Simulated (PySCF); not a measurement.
# Geometry relaxation, with input and output: GeHIF

System: GeHIF, multiplicity 2.
Method: HF/CRENBL, UHF, core potentials crenbl (PySCF 2.14.0).

The atoms were displaced at random from an optimised geometry. Figures and captions count atoms from 1; the log counts them from 0 in places.

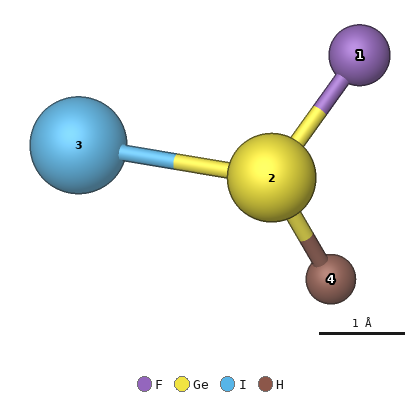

The structure as given in the input (ball-and-stick view, seen at a tilt; atoms are numbered from 1 in the order of the input). Sticks mark near contacts. Bond lengths as drawn: F–Ge 1.83 Å, Ge–H 1.63 Å and Ge–I 2.53 Å.

**Input file (run.py)**
```python
from pyscf import gto, scf
from pyscf.geomopt.geometric_solver import kernel as optimise

mol = gto.M(
    atom='F -1.527238 -0.231392 0.760982; Ge 0.061574 0.514679 0.237789; I 1.805882 -1.313187 0.237642; H -0.220700 0.906573 -1.321473',
    verbose=3,
    ecp={'F': 'crenbl', 'Ge': 'crenbl', 'I': 'crenbl'},
    max_memory=1860,
    spin=1,
    charge=0,
    basis='crenbl',
)

mf = scf.UHF(mol)
converged, mol_eq = optimise(mf, maxsteps=100, convergence_set='GAU_TIGHT')
print('converged:', converged)
print(mol_eq.tostring())

mf.reset(mol_eq)
mol = mol_eq
mf.kernel()
if not mf.converged:
    mf = mf.newton().run(mf.mo_coeff, mf.mo_occ)
etot = mf.e_tot
print('E = %.10f Eh' % etot)
```

Launch command:
```bash
OMP_NUM_THREADS=1 python run.py
```

**What the program printed**
```
#|     Arguments passed to driver run_optimizer():      |#
convergence_set           GAU_TIGHT
customengine              <pyscf.geomopt.geometric_solver.PySCFEngine object>
maxiter                   100
----------------------------------------------------------
Custom engine selected.
Bonds will be generated from interatomic distances less than 1.20 times sum of covalent radii
12 internal coordinates being used (instead of 12 Cartesians)
Internal coordinate system (atoms numbered from 1):
Distance 1-2
Distance 2-3
Distance 2-4
Angle 1-2-3
Angle 1-2-4
Angle 3-2-4
Translation-X 1-4
Translation-Y 1-4
Translation-Z 1-4
Rotation-A 1-4
Rotation-B 1-4
Rotation-C 1-4
<class 'geometric.internal.Distance'> : 3
<class 'geometric.internal.Angle'> : 3
<class 'geometric.internal.TranslationX'> : 1
<class 'geometric.internal.TranslationY'> : 1
<class 'geometric.internal.TranslationZ'> : 1
<class 'geometric.internal.RotationA'> : 1
<class 'geometric.internal.RotationB'> : 1
<class 'geometric.internal.RotationC'> : 1
> ===== Optimization Info: ====
> Job type: Energy minimization
> Maximum number of optimization cycles: 100
> Initial / maximum trust radius (Angstrom): 0.100 / 0.300
> Convergence Criteria:
> Will converge when all 5 criteria are reached:
>  |Delta-E| < 1.00e-06
>  RMS-Grad  < 1.00e-05
>  Max-Grad  < 1.50e-05
>  RMS-Disp  < 4.00e-05
>  Max-Disp  < 6.00e-05
> === End Optimization Info ===

Geometry optimization cycle 1
Cartesian coordinates (Angstrom)
 Atom        New coordinates             dX        dY        dZ
   F  -1.527238  -0.231392   0.760982    0.000000  0.000000  0.000000
  Ge   0.061574   0.514679   0.237789    0.000000  0.000000 -0.000000
   I   1.805882  -1.313187   0.237642    0.000000  0.000000  0.000000
   H  -0.220700   0.906573  -1.321473    0.000000  0.000000  0.000000

WARN: Mole.unit (angstrom) is changed to Bohr

WARN: HOMO -0.421122600129633 >= LUMO -0.421122600129633

converged SCF energy = -227.67765895116  <S^2> = 0.76365373  2S+1 = 2.0136074
--------------- UHF_Scanner gradients ---------------
         x                y                z
0 F    -0.0329037733    -0.0156570432     0.0089354267
1 Ge     0.0394320607     0.0106791832     0.0222857455
2 I    -0.0022085110     0.0016885778    -0.0025140418
3 H    -0.0043197764     0.0032892822    -0.0287071305
----------------------------------------------
cycle 1: E = -227.677658951  dE = -227.678  norm(grad) = 0.0666398
Step    0 : Gradient = 3.332e-02/4.654e-02 (rms/max) Energy = -227.6776589512
Hessian Eigenvalues: 5.00000e-02 5.00000e-02 5.00000e-02 ... 1.60000e-01 2.37791e-01 2.50000e-01

Geometry optimization cycle 2
Cartesian coordinates (Angstrom)
 Atom        New coordinates             dX        dY        dZ
   F  -1.477085  -0.201651   0.735442    0.050153  0.029741 -0.025540
  Ge   0.027195   0.483092   0.165859   -0.034379 -0.031587 -0.071930
   I   1.815914  -1.322122   0.263992    0.010032 -0.008935  0.026350
   H  -0.246506   0.917354  -1.250352   -0.025806  0.010781  0.071121
converged SCF energy = -227.685088424091  <S^2> = 0.75849895  2S+1 = 2.008481
--------------- UHF_Scanner gradients ---------------
         x                y                z
0 F    -0.0039559831    -0.0012344642     0.0016428761
1 Ge     0.0021033730     0.0025889714    -0.0065450663
2 I     0.0009415624    -0.0003990085     0.0001755357
3 H     0.0009110477    -0.0009554988     0.0047266546
----------------------------------------------
cycle 2: E = -227.685088424  dE = -0.00742947  norm(grad) = 0.00994979
Step    1 : Displace = 6.731e-02/8.575e-02 (rms/max) Trust = 1.000e-01 (=) Grad = 4.975e-03/7.346e-03 (rms/max) E (change) = -227.6850884241 (-7.429e-03) Quality = 1.043
Hessian Eigenvalues: 5.00000e-02 5.00000e-02 5.00000e-02 ... 1.64973e-01 2.12260e-01 2.51712e-01

Geometry optimization cycle 3
Cartesian coordinates (Angstrom)
 Atom        New coordinates             dX        dY        dZ
   F  -1.465395  -0.206029   0.731737    0.011690 -0.004378 -0.003705
  Ge   0.027933   0.486581   0.176571    0.000738  0.003488  0.010713
   I   1.806507  -1.321835   0.265453   -0.009406  0.000287  0.001462
   H  -0.249527   0.917957  -1.258822   -0.003022  0.000602 -0.008470
converged SCF energy = -227.685198586062  <S^2> = 0.75876044  2S+1 = 2.0087413
--------------- UHF_Scanner gradients ---------------
         x                y                z
0 F     0.0009867019     0.0006129506    -0.0006456899
1 Ge    -0.0003600939    -0.0010624888     0.0018979342
2 I    -0.0002160471     0.0002773117    -0.0000943170
3 H    -0.0004105608     0.0001722266    -0.0011579273
----------------------------------------------
cycle 3: E = -227.685198586  dE = -0.000110162  norm(grad) = 0.00288069
Step    2 : Displace = 1.083e-02/1.310e-02 (rms/max) Trust = 1.414e-01 (+) Grad = 1.440e-03/2.205e-03 (rms/max) E (change) = -227.6851985861 (-1.102e-04) Quality = 0.736
Hessian Eigenvalues: 5.00000e-02 5.00000e-02 5.00000e-02 ... 1.75373e-01 2.42996e-01 2.49563e-01

Geometry optimization cycle 4
Cartesian coordinates (Angstrom)
 Atom        New coordinates             dX        dY        dZ
   F  -1.466833  -0.206708   0.733795   -0.001438 -0.000679  0.002058
  Ge   0.027140   0.486714   0.173742   -0.000792  0.000134 -0.002829
   I   1.807275  -1.322171   0.265680    0.000768 -0.000336  0.000227
   H  -0.248065   0.918837  -1.258278    0.001463  0.000881  0.000544
converged SCF energy = -227.685208325055  <S^2> = 0.75870897  2S+1 = 2.0086901
--------------- UHF_Scanner gradients ---------------
         x                y                z
0 F    -0.0000869252     0.0000737143    -0.0000212682
1 Ge     0.0000925745    -0.0001455400     0.0001415842
2 I     0.0000440573     0.0000433640    -0.0000184621
3 H    -0.0000497066     0.0000284617    -0.0001018539
----------------------------------------------
cycle 4: E = -227.685208325  dE = -9.73899e-06  norm(grad) = 0.000284706
Step    3 : Displace = 2.201e-03/2.950e-03 (rms/max) Trust = 1.414e-01 (=) Grad = 1.424e-04/2.232e-04 (rms/max) E (change) = -227.6852083251 (-9.739e-06) Quality = 1.057
Hessian Eigenvalues: 5.00000e-02 5.00000e-02 5.00000e-02 ... 1.66688e-01 2.27709e-01 2.79136e-01

Geometry optimization cycle 5
Cartesian coordinates (Angstrom)
 Atom        New coordinates             dX        dY        dZ
   F  -1.466051  -0.207396   0.733895    0.000781 -0.000688  0.000100
  Ge   0.027036   0.487417   0.173466   -0.000104  0.000703 -0.000276
   I   1.806427  -1.322202   0.265846   -0.000849 -0.000031  0.000166
   H  -0.247893   0.918853  -1.258268    0.000171  0.000016  0.000010
converged SCF energy = -227.68520868677  <S^2> = 0.75869513  2S+1 = 2.0086763
--------------- UHF_Scanner gradients ---------------
         x                y                z
0 F    -0.0000162279     0.0000338861    -0.0000224231
1 Ge     0.0000005414    -0.0000157173    -0.0000167791
2 I     0.0000130502     0.0000166315    -0.0000166232
3 H     0.0000026363    -0.0000348002     0.0000558254
----------------------------------------------
cycle 5: E = -227.685208687  dE = -3.61715e-07  norm(grad) = 8.66083e-05
Step    4 : Displace = 7.828e-04/1.056e-03 (rms/max) Trust = 2.000e-01 (+) Grad = 4.330e-05/6.584e-05 (rms/max) E (change) = -227.6852086868 (-3.617e-07) Quality = 1.186
Hessian Eigenvalues: 4.99993e-02 5.00000e-02 5.00000e-02 ... 1.90529e-01 2.05168e-01 2.68189e-01

Geometry optimization cycle 6
Cartesian coordinates (Angstrom)
 Atom        New coordinates             dX        dY        dZ
   F  -1.465580  -0.207924   0.734211    0.000472 -0.000528  0.000315
  Ge   0.026964   0.487622   0.173185   -0.000072  0.000205 -0.000281
   I   1.806018  -1.322369   0.266194   -0.000408 -0.000167  0.000348
   H  -0.247884   0.919344  -1.258650    0.000009  0.000490 -0.000382
converged SCF energy = -227.68520876346  <S^2> = 0.75869511  2S+1 = 2.0086763
--------------- UHF_Scanner gradients ---------------
         x                y                z
0 F    -0.0000050560    -0.0000001736     0.0000117477
1 Ge    -0.0000156186     0.0000000921    -0.0000150402
2 I     0.0000075045    -0.0000024254    -0.0000011594
3 H     0.0000131700     0.0000025069     0.0000044520
----------------------------------------------
cycle 6: E = -227.685208763  dE = -7.66898e-08  norm(grad) = 2.99475e-05
Step    5 : Displace = 5.974e-04/7.857e-04 (rms/max) Trust = 2.828e-01 (+) Grad = 1.497e-05/2.168e-05 (rms/max) E (change) = -227.6852087635 (-7.669e-08) Quality = 0.973
Hessian Eigenvalues: 4.99968e-02 5.00000e-02 5.00000e-02 ... 1.77039e-01 2.11098e-01 2.72022e-01

Geometry optimization cycle 7
Cartesian coordinates (Angstrom)
 Atom        New coordinates             dX        dY        dZ
   F  -1.465504  -0.207950   0.734122    0.000075 -0.000026 -0.000088
  Ge   0.027038   0.487687   0.173224    0.000074  0.000065  0.000039
   I   1.805966  -1.322387   0.266220   -0.000053 -0.000018  0.000026
   H  -0.247981   0.919322  -1.258627   -0.000096 -0.000021  0.000023
converged SCF energy = -227.685208768304  <S^2> = 0.75869545  2S+1 = 2.0086766
--------------- UHF_Scanner gradients ---------------
         x                y                z
0 F    -0.0000005545    -0.0000013264     0.0000004382
1 Ge    -0.0000029192     0.0000048940     0.0000028986
2 I     0.0000005253    -0.0000013178    -0.0000020711
3 H     0.0000029485    -0.0000022498    -0.0000012657
----------------------------------------------
cycle 7: E = -227.685208768  dE = -4.84371e-09  norm(grad) = 8.04939e-06
Step    6 : Displace = 9.925e-05/1.175e-04 (rms/max) Trust = 3.000e-01 (+) Grad = 4.025e-06/6.393e-06 (rms/max) E (change) = -227.6852087683 (-4.844e-09) Quality = 1.081
Hessian Eigenvalues: 4.99650e-02 4.99998e-02 5.00000e-02 ... 1.82984e-01 2.30353e-01 3.14660e-01

Geometry optimization cycle 8
Cartesian coordinates (Angstrom)
 Atom        New coordinates             dX        dY        dZ
   F  -1.465486  -0.207947   0.734113    0.000018  0.000003 -0.000010
  Ge   0.027055   0.487668   0.173203    0.000017 -0.000019 -0.000021
   I   1.805974  -1.322395   0.266248    0.000008 -0.000009  0.000028
   H  -0.248024   0.919347  -1.258623   -0.000044  0.000025  0.000003
converged SCF energy = -227.685208768803  <S^2> = 0.7586957  2S+1 = 2.0086769
--------------- UHF_Scanner gradients ---------------
         x                y                z
0 F     0.0000017398     0.0000012912    -0.0000004448
1 Ge    -0.0000020517    -0.0000016215     0.0000005859
2 I    -0.0000002156     0.0000005138    -0.0000002513
3 H     0.0000005274    -0.0000001835     0.0000001102
----------------------------------------------
cycle 8: E = -227.685208769  dE = -4.99654e-10  norm(grad) = 3.57374e-06
```

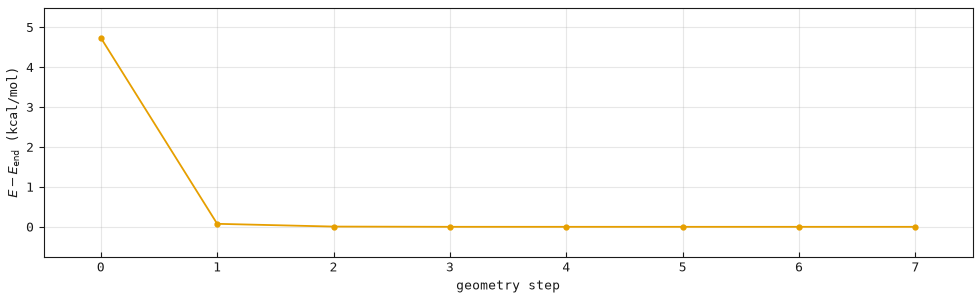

Progress of the relaxation, step by step (steps are counted from 0).

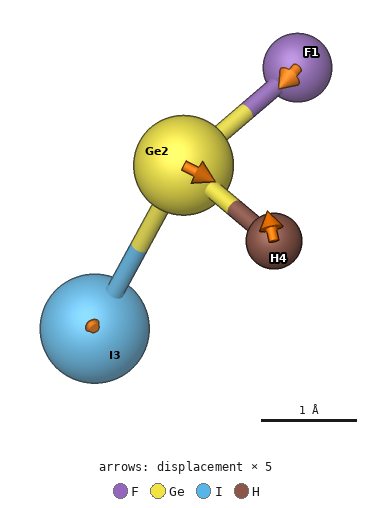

The starting structure with the displacements as orange arrows, magnified 5 times (ball-and-stick view, seen at a tilt). The two geometries are laid on each other by the best rigid fit. The energy falls by 4.74 kcal/mol in 7 geometry steps. The largest force component goes from 2 to 0.00011 eV/Å. The largest move after the best rigid fit is that of Ge2, 0.078 Å. Largest moves by element: Ge 0.078 Å, F 0.071 Å, H 0.070 Å, I 0.030 Å. Among the contacts that change: Ge2–H4 1.632 → 1.521 Å, F1–Ge2 1.832 → 1.740 Å, Ge2–I3 2.527 → 2.540 Å. Among the angles that change: I3–Ge2–H4 107.0° → 111.3°, F1–Ge2–H4 102.7° → 105.2°. (Atoms are counted from 1 in the order of the input.)

```
Step    7 : Displace = 3.497e-05/4.882e-05 (rms/max) Trust = 3.000e-01 (=) Grad = 1.787e-06/2.680e-06 (rms/max) E (change) = -227.6852087688 (-4.997e-10) Quality = 1.170
Hessian Eigenvalues: 4.99650e-02 4.99998e-02 5.00000e-02 ... 1.82984e-01 2.30353e-01 3.14660e-01
Converged! =D

converged: True
F          -1.46548635       -0.20794692        0.73411269
Ge          0.02705502        0.48766824        0.17320259
I           1.80597377       -1.32239547        0.26624817
H          -0.24802443        0.91934714       -1.25862345

WARN: HOMO -0.40956769741785 >= LUMO -0.40956769741785

converged SCF energy = -227.68520876874  <S^2> = 0.75869441  2S+1 = 2.0086756
E = -227.6852087687 Eh
```

**Trajectory as extended XYZ (Å, eV, eV/Å), 8 frames, from step=0 to step=7**
```
4
Properties=species:S:1:pos:R:3:forces:R:3 step=0 energy=-6195.42472
F    -1.5272   -0.2314    0.7610    1.6920   0.8051  -0.4595
Ge    0.0616    0.5147    0.2378   -2.0277  -0.5491  -1.1460
I     1.8059   -1.3132    0.2376    0.1136  -0.0868   0.1293
H    -0.2207    0.9066   -1.3215    0.2221  -0.1691   1.4762
4
Properties=species:S:1:pos:R:3:forces:R:3 step=1 energy=-6195.62688
F    -1.4771   -0.2017    0.7354    0.2034   0.0635  -0.0845
Ge    0.0272    0.4831    0.1659   -0.1082  -0.1331   0.3366
I     1.8159   -1.3221    0.2640   -0.0484   0.0205  -0.0090
H    -0.2465    0.9174   -1.2504   -0.0468   0.0491  -0.2431
4
Properties=species:S:1:pos:R:3:forces:R:3 step=2 energy=-6195.62988
F    -1.4654   -0.2060    0.7317   -0.0507  -0.0315   0.0332
Ge    0.0279    0.4866    0.1766    0.0185   0.0546  -0.0976
I     1.8065   -1.3218    0.2655    0.0111  -0.0143   0.0049
H    -0.2495    0.9180   -1.2588    0.0211  -0.0089   0.0595
4
Properties=species:S:1:pos:R:3:forces:R:3 step=3 energy=-6195.63015
F    -1.4668   -0.2067    0.7338    0.0045  -0.0038   0.0011
Ge    0.0271    0.4867    0.1737   -0.0048   0.0075  -0.0073
I     1.8073   -1.3222    0.2657   -0.0023  -0.0022   0.0009
H    -0.2481    0.9188   -1.2583    0.0026  -0.0015   0.0052
4
Properties=species:S:1:pos:R:3:forces:R:3 step=4 energy=-6195.63016
F    -1.4661   -0.2074    0.7339    0.0008  -0.0017   0.0012
Ge    0.0270    0.4874    0.1735    0.0000   0.0008   0.0009
I     1.8064   -1.3222    0.2658   -0.0007  -0.0009   0.0009
H    -0.2479    0.9189   -1.2583   -0.0001   0.0018  -0.0029
4
Properties=species:S:1:pos:R:3:forces:R:3 step=5 energy=-6195.63016
F    -1.4656   -0.2079    0.7342    0.0003   0.0000  -0.0006
Ge    0.0270    0.4876    0.1732    0.0008   0.0000   0.0008
I     1.8060   -1.3224    0.2662   -0.0004   0.0001   0.0001
H    -0.2479    0.9193   -1.2587   -0.0007  -0.0001  -0.0002
4
Properties=species:S:1:pos:R:3:forces:R:3 step=6 energy=-6195.63016
F    -1.4655   -0.2079    0.7341    0.0000   0.0001   0.0000
Ge    0.0270    0.4877    0.1732    0.0001  -0.0003  -0.0001
I     1.8060   -1.3224    0.2662    0.0000   0.0001   0.0001
H    -0.2480    0.9193   -1.2586   -0.0002   0.0001   0.0001
4
Properties=species:S:1:pos:R:3:forces:R:3 step=7 energy=-6195.63016
F    -1.4655   -0.2079    0.7341   -0.0001  -0.0001   0.0000
Ge    0.0271    0.4877    0.1732    0.0001   0.0001   0.0000
I     1.8060   -1.3224    0.2662    0.0000   0.0000   0.0000
H    -0.2480    0.9193   -1.2586    0.0000   0.0000   0.0000
```

**Results in brief**

| quantity | value |
| --- | --- |
| outcome | converged |
| total energy | −227.685209 hartree |
| basis functions | 84 |
| ⟨S²⟩ | 0.759 |
| dipole moment | 3.19 D |
| hardware | 1 thread of Arm Neoverse V1, 24 GiB of memory available, shared host |
| wall time | 24 s |
| peak memory | 0.18 GiB |
